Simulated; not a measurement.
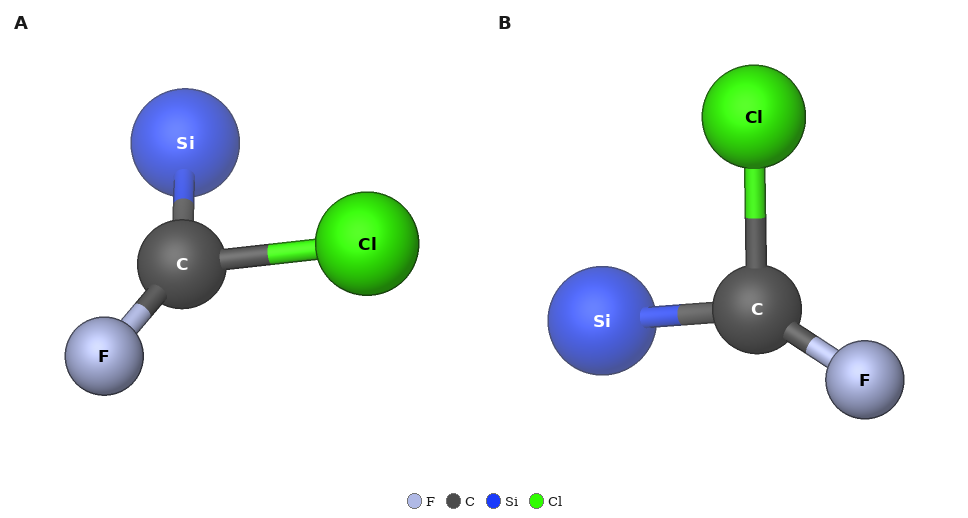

Depth is shown by fading: the farther an atom, the more it takes the colour of the background. Computed geometry: PBE-D4/def2-SVP optimisation. No frequency run is at hand to confirm it as a minimum.

Q: Are A and B the same structure? If not, how do they differ?

A: Yes. They are the same structure, CClFSi, seen from two directions. With point group Cs it is achiral, so its mirror image would be the same too.

Run time: the run behind this (4 atoms in its input) took 9.5 s (wall time) on 2 threads of Intel Xeon 6975P-C. The host was shared with other jobs. The program was a development build.
